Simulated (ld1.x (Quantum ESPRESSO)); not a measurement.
# La: an input that ld1.x accepts and what odd changes do to it, part 2 of 2

Aim: generate and test a potential, then make single odd or senseless changes to its input and see how the program answers each.

ld1.x (Quantum ESPRESSO) 7.5; PBEsol, scalar-relativistic. Earlier steps stand in the parts before.

## (5) Plane-wave convergence, by spherical Bessel functions

A separate test, outside the generator: the pseudo-atom's Hamiltonian at the reference potential is diagonalised in spherical Bessel functions j_l(qr) that vanish at 20 bohr, with q² up to the cutoff.

All-electron valence levels (Ry): 5p -1.6463, 6p -0.0984, 5d -0.2280, 4f -0.3226, 5s -2.8626, 6s -0.2723. The lowest levels of each channel (Ry) by cutoff; the last column sums, over occupied levels, occupation times the distance from the level at 400 Ry. A positive value at high cutoff is not a bound level.

| cutoff (Ry) | p #1 | p #2 | d #1 | f #1 | s #1 | s #2 | Σ f·Δε (mRy) |
| --- | --- | --- | --- | --- | --- | --- | --- |
| 8 | -1.6320 | -0.0976 | -0.2143 | 0.0911 | -2.4866 | -0.2227 | 957.5 |
| 18 | -1.6461 | -0.0998 | -0.2279 | 0.0910 | -2.8296 | -0.2708 | 76.8 |
| 30 | -1.6463 | -0.1006 | -0.2280 | 0.0910 | -2.8378 | -0.2726 | 55.7 |
| 45 | -1.6463 | -0.1007 | -0.2280 | 0.0909 | -2.8586 | -0.2749 | 9.3 |
| 50 | -1.6463 | -0.1007 | -0.2280 | 0.0909 | -2.8612 | -0.2753 | 3.4 |
| 70 | -1.6463 | -0.1007 | -0.2280 | 0.0258 | -2.8618 | -0.2754 | 1.9 |
| 90 | -1.6463 | -0.1007 | -0.2280 | -0.2577 | -2.8625 | -0.2755 | 0.4 |
| 110 | -1.6463 | -0.1007 | -0.2280 | -0.3164 | -2.8626 | -0.2755 | 0.1 |
| 400 | -1.6463 | -0.1007 | -0.2280 | -0.3226 | -2.8626 | -0.2755 | 0.0 |

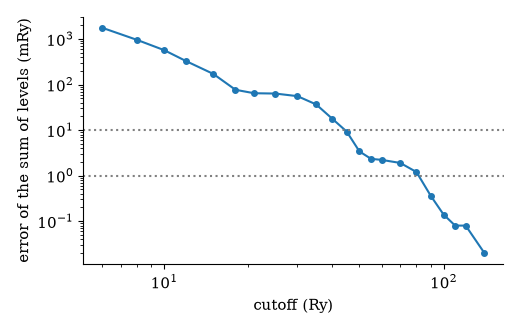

Occupation-weighted error of the valence levels against the cutoff; the dotted lines mark 10 and 1 mRy.

The sum stays within 10 mRy from 45 Ry and within 1 mRy from 90 Ry. The sum leaves out empty levels, which can need more. Ghost test: no level below the all-electron spectrum of its channel (p, d, f, s tested).

## (6) Odd change: threshold tr2=1e-8

La.in

```
 &input
   title='La', zed=57., rel=1, dft='PBESOL', iswitch=3, tr2=1e-8,
   config='[Xe] 4f0 5d1 6s2 6p0',
   nld=4, rlderiv=3.20, eminld=-5.0, emaxld=5.0, deld=0.02
 /
 &inputp
   pseudotype=2, tm=.true., lloc=0,
   nlcc=.true., rcore=1.50,
   file_pseudopw='La.UPF', file_wfcaegen='ae.wfc', file_wfcncgen='nc.wfc', file_beta='beta', file_chi='chi'
 /
4
5P  2  1   6.00   0.00  2.95  2.95  0.0
5D  3  2   1.00   0.00  2.45  2.45  0.0
4F  4  3   0.00   0.00  1.70  1.70  0.0
5S  1  0   2.00   0.00  1.55  1.55  0.0
 &test
   configts(1)='4f0 5s2 5p6 5d1 6s2 6p0'
 /
```

Launch:

```sh
ld1.x < La.in > La.out
```

Output in La.out (without the banner and most projector matrices):

```text
[... the first 105 lines are left out ...]

     eps = 8.3E-09  iter =  5

     Etot =  -16980.005843 Ry,   -8490.002921 Ha, -231024.748721 eV
     Etotps =   -66.664255 Ry,     -33.332128 Ha,    -907.013402 eV

     Ekin =      15.509295 Ry,       7.754647 Ha,     211.014708 eV
     Encl =    -119.843611 Ry,     -59.921806 Ha,   -1630.555399 eV
     Ehrt =      49.529178 Ry,      24.764589 Ha,     673.878797 eV
     Ecxc =     -12.192446 Ry,      -6.096223 Ha,    -165.886683 eV
     (Ecc =      -2.624477 Ry,      -1.312238 Ha,     -35.707825 eV)
     Epseu=       0.333329 Ry,       0.166665 Ha,       4.535175 eV

     ---------------------- End of pseudopotential test ----------------------
```

Wall time 0.64 s (1 thread, shared host).

The program runs through. The occupied levels of its test differ from the all-electron ones by at most 0.00336 Ry, against 0.00322 Ry before the change. Levels of the reference alone can't show what the change does to scattering or transferability.

## (7) Odd change: lloc set to 3 without reordering the list of waves

La.in

```
 &input
   title='La', zed=57., rel=1, dft='PBESOL', iswitch=3,
   config='[Xe] 4f0 5d1 6s2 6p0',
   nld=4, rlderiv=3.20, eminld=-5.0, emaxld=5.0, deld=0.02
 /
 &inputp
   pseudotype=2, tm=.true., lloc=3,
   nlcc=.true., rcore=1.50,
   file_pseudopw='La.UPF', file_wfcaegen='ae.wfc', file_wfcncgen='nc.wfc', file_beta='beta', file_chi='chi'
 /
4
5P  2  1   6.00   0.00  2.95  2.95  0.0
5D  3  2   1.00   0.00  2.45  2.45  0.0
4F  4  3   0.00   0.00  1.70  1.70  0.0
5S  1  0   2.00   0.00  1.55  1.55  0.0
 &test
   configts(1)='4f0 5s2 5p6 5d1 6s2 6p0'
 /
```

Launch:

```sh
ld1.x < La.in > La.out
```

The output, La.out (without the banner and most projector matrices):

```text
     Program LD1 v.7.5

 %%%%%%%%%%%%%%%%%%%%%%%%%%%%%%%%%%%%%%%%%%%%%%%%%%%%%%%%%%%%%%%%%%%%%%%%%%%%%%
     Error in routine ld1_setup (4):
     mismatch between lloc and l of the wavefunction chosen for local potential
 %%%%%%%%%%%%%%%%%%%%%%%%%%%%%%%%%%%%%%%%%%%%%%%%%%%%%%%%%%%%%%%%%%%%%%%%%%%%%%

     stopping ...
```

It took 0.01 s on 1 thread, shared host.

The program refuses the input: "ld1_setup: mismatch between lloc and l of the wavefunction chosen for local potential".

## (8) Changed on purpose: lloc set to 1 without reordering the list of waves

La.in

```
 &input
   title='La', zed=57., rel=1, dft='PBESOL', iswitch=3,
   config='[Xe] 4f0 5d1 6s2 6p0',
   nld=4, rlderiv=3.20, eminld=-5.0, emaxld=5.0, deld=0.02
 /
 &inputp
   pseudotype=2, tm=.true., lloc=1,
   nlcc=.true., rcore=1.50,
   file_pseudopw='La.UPF', file_wfcaegen='ae.wfc', file_wfcncgen='nc.wfc', file_beta='beta', file_chi='chi'
 /
4
5P  2  1   6.00   0.00  2.95  2.95  0.0
5D  3  2   1.00   0.00  2.45  2.45  0.0
4F  4  3   0.00   0.00  1.70  1.70  0.0
5S  1  0   2.00   0.00  1.55  1.55  0.0
 &test
   configts(1)='4f0 5s2 5p6 5d1 6s2 6p0'
 /
```

Launch:

```sh
ld1.x < La.in > La.out
```

The output, La.out (without the banner and most projector matrices):

```text
     Program LD1 v.7.5

 %%%%%%%%%%%%%%%%%%%%%%%%%%%%%%%%%%%%%%%%%%%%%%%%%%%%%%%%%%%%%%%%%%%%%%%%%%%%%%
     Error in routine ld1_setup (4):
     mismatch between lloc and l of the wavefunction chosen for local potential
 %%%%%%%%%%%%%%%%%%%%%%%%%%%%%%%%%%%%%%%%%%%%%%%%%%%%%%%%%%%%%%%%%%%%%%%%%%%%%%

     stopping ...
```

Wall time 0.01 s (1 thread, shared host).

The program refuses the input: "ld1_setup: mismatch between lloc and l of the wavefunction chosen for local potential".

## (9) Results

This closing draws on all 2 parts.

The unchanged input:

| quantity | value |
| --- | --- |
| cutoffs for 10 and 1 mRy, occupied levels | 45 Ry and 90 Ry |
| bound ghosts | none found |
| largest miss of a reference level | 44 meV (6s) |
| largest test error (AE − PS) | -1208 meV, for 4f0 5s2 5p6 5d0 6s0 6p0 |
| largest phase difference near zero energy, channels read | 0.208 rad |

| odd change | end |
| --- | --- |
| threshold tr2=1e-8 | ran through |
| lloc set to 3 without reordering the list of waves | refused |
| lloc set to 1 without reordering the list of waves | refused |

The unchanged input by itself. Already in the reference configuration the 6s level is off by 44 meV; it has no partial wave or projector of its own. The worst unpolarised test, 4f0 5s2 5p6 5d0 6s0 6p0, is off by 1208 meV on 35.8 eV; by total energies transferability rates as poor. The potential is of middling hardness: the looser tolerance needs 45 Ry. The slowest occupied level is 5s: taken alone it needs 70 Ry to come within 1 mRy, against 45 Ry for 6s. That counts occupied waves only; other projectors can need more. No bound ghost shows below the valence levels.

1 of the 3 changed inputs ran to the end; their files were not put through the further tests.
